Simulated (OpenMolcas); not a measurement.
**Run report: GeO, single-point calculation (part 1 of 2)**

GeO, computed with CASSCF/ANO-S-VTZP (OpenMolcas 26.06).

The geometry comes from this level: PBE0-D4/def2-TZVP.

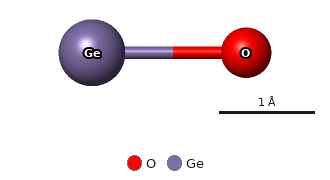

The structure as given in the input (ball-and-stick view, seen at a tilt). Sticks mark near contacts. Bond lengths as drawn: Ge–O 1.62 Å.

**The input**
```
&GATEWAY
  Coord
  2
  bohr
  O      0.00000000     0.00000000    -0.04353929
  Ge     0.00000000     0.00000000     3.02267363
  Basis=ANO-S-MB
  Group=NoSym

&SEWARD

&RASSCF
  FileOrb=$CurrDir/step1.ScfOrb
  Alter=2
  1 17 19
  1 22 23
  Spin=1
  Nactel=4 0 0
  Inactive=18
  Ras2=4
  OrbListing=Nothing
>>> COPY $Project.RunFile RUNFIL1
>>> COPY $Project.RasOrb INPORB

&GATEWAY
  Coord
  2
  bohr
  O      0.00000000     0.00000000    -0.04353929
  Ge     0.00000000     0.00000000     3.02267363
  Basis=ANO-S-VTZP
  Group=NoSym
  RICD

&SEWARD
>>> COPY $Project.RunFile RUNFIL2

&EXPBAS

&RASSCF
  FileOrb=$Project.ExpOrb
  Spin=1
  Nactel=4 0 0
  Inactive=18
  Ras2=4
  OrbListing=Nothing
```

Command:
```bash
export MOLCAS_MEM=1860
pymolcas step2.inp > step2.log
```

**Log**
```
--- Start Module: gateway ---

                                              &GATEWAY

                       available to each process: 1.9 GB of memory, 1 thread

++    Symmetry information:
      ---------------------

                    Character Table for C1

                             E
                    a        1  x, y, xy, Rz, z, xz, Ry, yz, Rx, I
--

++    Basis set information:
      ----------------------

      Basis set label: O.ANO-S...2S1P.

      Electronic valence basis set:
      ------------------
      Associated Effective Charge   8.000000 au
      Associated Actual Charge      8.000000 au
      Nuclear Model: Point charge

      Shell  nPrim  nBasis  Cartesian Spherical Contaminant
         s      10       2        X
         p       6       1        X

      Basis set label: GE.ANO-S...4S3P1D.

      Electronic valence basis set:
      ------------------
      Associated Effective Charge  32.000000 au
      Associated Actual Charge     32.000000 au
      Nuclear Model: Point charge

      Shell  nPrim  nBasis  Cartesian Spherical Contaminant
         s      17       4        X
         p      15       3        X
         d       9       1                 X
--

++    Molecular structure info:
      -------------------------

                    ************************************************
                    **** Cartesian Coordinates / bohr, angstrom ****
                    ************************************************

     Center  Label                x              y              z                     x              y              z
        1      O1               0.000000       0.000000      -0.043539              0.000000       0.000000      -0.023040
        2      GE2              0.000000       0.000000       3.022674              0.000000       0.000000       1.599530
--

            Nuclear Potential Energy             83.49061421 au

--- Stop Module: gateway /rc=_RC_ALL_IS_WELL_ ---

--- Start Module: seward ---

                                              &SEWARD

                       available to each process: 1.9 GB of memory, 1 thread

               SEWARD will generate:
                  Multipole Moment integrals up to order  2
                  Kinetic Energy integrals
                  Nuclear Attraction integrals (point charge)
                  One-Electron Hamiltonian integrals
                  Velocity integrals
                  Orbital angular momentum around (  0.0000   0.0000   2.4772 )
                  Velocity quadrupole around (  0.0000   0.0000   2.4772 )
                  Two-Electron Repulsion integrals

                   Integrals are discarded if absolute value <: 1.00E-14
                   Integral cutoff threshold is set to       <: 1.00E-16

            Nuclear Potential Energy             83.49061421 au

      Basis set specifications :
      Symmetry species         a
      Basis functions           23

--- Stop Module: seward /rc=_RC_ALL_IS_WELL_ ---

--- Start Module: rasscf ---

                                              &RASSCF

                       available to each process: 1.9 GB of memory, 1 thread

      Header of the ONEINT file:
      --------------------------

      OrdInt status: non-squared

      Cartesian coordinates in angstrom:
      -----------------------------------------------------
      No.  Label        X            Y            Z
      -----------------------------------------------------
       1   O1         0.00000000   0.00000000  -0.02304000
       2   GE2        0.00000000   0.00000000   1.59953000
      -----------------------------------------------------
      Nuclear repulsion energy =   83.49061421

++    Wave function specifications:
      -----------------------------

      Number of closed shell electrons          36
      Number of electrons in active shells       4
      Max number of holes in RAS1 space          0
      Max nr of electrons in RAS3 space          0
      Number of inactive orbitals               18
      Number of active orbitals                  4
      Number of secondary orbitals               1
      Spin quantum number                      0.0
      State symmetry                             1
--

++    Orbital specifications:
      -----------------------

      Symmetry species                           1
                                                 a
      Frozen orbitals                            0
      Inactive orbitals                         18
      Active orbitals                            4
      RAS1 orbitals                              0
      RAS2 orbitals                              4
      RAS3 orbitals                              0
      Secondary orbitals                         1
      Deleted orbitals                           0
      Number of basis functions                 23
--

++    CI expansion specifications:
      ----------------------------

      Number of CSFs                            20
      Number of spin combinations               21
      Number of determinants                    36
      Number of root(s) required                 1
      Root chosen for geometry opt.              1
      CI root used                               1

      highest root included in the CI            1
      max. size of the explicit Hamiltonian     20
--

++    Optimization specifications:
      ----------------------------

      RASSCF algorithm: Conventional
      Maximum number of macro iterations       200
      Maximum number of SX iterations          100
      Threshold for RASSCF energy            1.000E-08
      Threshold for max MO rotation          1.000E-01
      Threshold for max BLB element          1.000E-04
      Level shift parameter                  5.000E-01
      Make Quasi-Newton update
--

      The MO-coefficients are taken from the file:
      step1.ScfOrb
      Title: SCF orbitals

      Total molecular charge    0.00

      Molecular orbitals exchanged:
        In symmetry  1 :  17  19
        In symmetry  1 :  22  23

      ************************************************************************************************************************
      *                                            Wave function control section                                             *
      ************************************************************************************************************************

                                         RASSCF iterations: Energy and convergence statistics
                                         ----------------------------------------------------

          iter iter root      energy       change     param      element    value   shift minimum  type update hh:mm:ss
 Nr of preliminary CI iterations:   1
      Total energies have been shifted. Add                -2000.00 au
        1   1    8    1  -150.13801919    0.00E+00  -2.30E-01*  16  20 1  8.75E-03*  0.06   0.00    SX    NO    0:00:00
        2   1    7    1  -150.14269518   -4.68E-03*  8.68E-02   18  21 1 -5.83E-03*  0.03   0.00    SX    NO    0:00:00
        3   1    7    1  -150.14353778   -8.43E-04* -3.55E-02   18  21 1 -4.38E-03*  0.02   0.00    SX    NO    0:00:00
        4   1    7    1  -150.14371271   -1.75E-04*  1.67E-02   17  23 1  2.25E-03*  0.03   0.00    SX    NO    0:00:00
        5   1    6    1  -150.14374109   -2.84E-05* -2.34E-02   16  22 1 -1.33E-03*  0.02   2.50    LS   YES    0:00:00
        6   1    6    1  -150.14373934    1.75E-06* -5.94E-03   17  23 1 -3.15E-03*  0.02   0.52    QN   YES    0:00:00
        7   1    6    1  -150.14375166   -1.23E-05*  1.93E-03   17  23 1  6.44E-04*  0.03   0.94    QN   YES    0:00:00
        8   1    5    1  -150.14375218   -5.20E-07*  2.68E-03   17  23 1 -4.15E-04*  0.02   0.76    QN   YES    0:00:00
        9   1    5    1  -150.14375261   -4.27E-07* -1.75E-03   16  22 1  2.08E-04*  0.03   1.12    QN   YES    0:00:00
       10   1    5    1  -150.14375271   -9.91E-08* -2.02E-03   16  22 1  1.26E-04*  0.03   2.16    LS   YES    0:00:00
       11   1    5    1  -150.14375276   -4.51E-08*  6.37E-04    6  22 1  9.08E-05   0.03   1.10    QN   YES    0:00:00
       12   1    5    1  -150.14375277   -1.90E-08*  6.35E-04   17  23 1 -7.81E-05   0.03   1.46    QN   YES    0:00:00
       13   1    5    1  -150.14375279   -1.28E-08*  4.82E-05   17  23 1 -8.10E-05   0.02   1.23    QN   YES    0:00:00
       14   1    5    1  -150.14375279   -7.58E-09   7.23E-05   17  23 1 -6.22E-05   0.02   2.50    LS   YES    0:00:00
      Convergence after 14 iterations
       15   1    5    1  -150.14375280   -5.97E-09   7.23E-05   17  23 1 -4.33E-05   0.02   2.50    LS   YES    0:00:00

      ************************************************************************************************************************
                                                      Wave function printout:
                       occupation of active orbitals, and spin coupling of open shells (u,d: Spin up or down)
      ************************************************************************************************************************

      Note: transformation to natural orbitals
      has been made, which may change the order of the CSFs.

      printout of CI-coefficients larger than  0.05 for root  1
      energy=   -2150.143753
      conf/sym  1111     Coeff  Weight
             1  2200  -0.99152 0.98312
             8  2002   0.08902 0.00792
             9  ud20  -0.05071 0.00257

      Natural orbitals and occupation numbers for root  1
      sym 1:   1.990290   1.975754   0.013276   0.020680

      ************************************************************************************************************************
      *                                                    Final results                                                     *
      ************************************************************************************************************************

++    Final optimization conditions:
      ------------------------------

      Average CI energy                           -2150.14375280
      RASSCF energy for state  1                  -2150.14375280
      Super-CI energy                                -0.00000001
      RASSCF energy change                           -0.00000001
      Max change in MO coefficients              -7.099E-05
      Max non-diagonal density matrix element     7.233E-05
      Maximum BLB matrix element                 -4.332E-05
      (orbital pair  17,  23 in symmetry   1)
      Norm of electronic gradient            6.857E-05
--

      Final state energy(ies):
      ------------------------

::    RASSCF root number  1 Total energy:  -2150.14375280
      Von Neumann Entropy (Root   1) =  0.14059

      Mulliken population analysis for root number:  1
      -----------------------------------------------

++    Molecular charges:
      ------------------

      Mulliken charges per centre
      ---------------------------

                O1      GE2
      Total    8.7173 31.2827

      N-E     -0.7173  0.7173

      Total electronic charge=   40.000000

      Total            charge=   -0.000000
--

      Expectation values of various properties for root number:  1
      -----------------------------------------------------------

++    Molecular properties:
      ---------------------

      Charge (e):
                      =   -0.0000
      Dipole Moment (debye):
      Origin of the operator (angstrom)=    0.0000    0.0000    1.3109
                   X=  5.4812E-07               Y= -2.4251E-08               Z=  2.8059E+00           Total=  2.8059E+00
      Quadrupole Moment (debye*angstrom):
      Origin of the operator (angstrom)=    0.0000    0.0000    1.3109
                  XX= -2.1948E+01              XY= -5.3647E-03              XZ=  5.5175E-07              YY= -2.2069E+01
                  YZ= -2.4445E-08              ZZ= -3.0555E+01
      In traceless form (debye*angstrom)
                  XX=  4.3640E+00              XY= -8.0471E-03              XZ=  8.2762E-07              YY=  4.1826E+00
                  YZ= -3.6668E-08              ZZ= -8.5466E+00
--

      LoProp population analysis for root number:  1
      -----------------------------------------------

++    LoProp analysis:
      ----------------

++    Static properties:
      ------------------

      LoProp Charges per center

                   O1       GE2
      Nuclear      8.0000  32.0000
      Electronic  -8.5558 -31.4442

      Total       -0.5558   0.5558
--

      Natural Bond Order analysis for root number:  1
```

Time and hardware: the OpenMolcas run behind this (2 atoms in its input) took 6.6 s of wall time on one thread of Arm Neoverse V1. The host was shared with other jobs, which can slow a run.
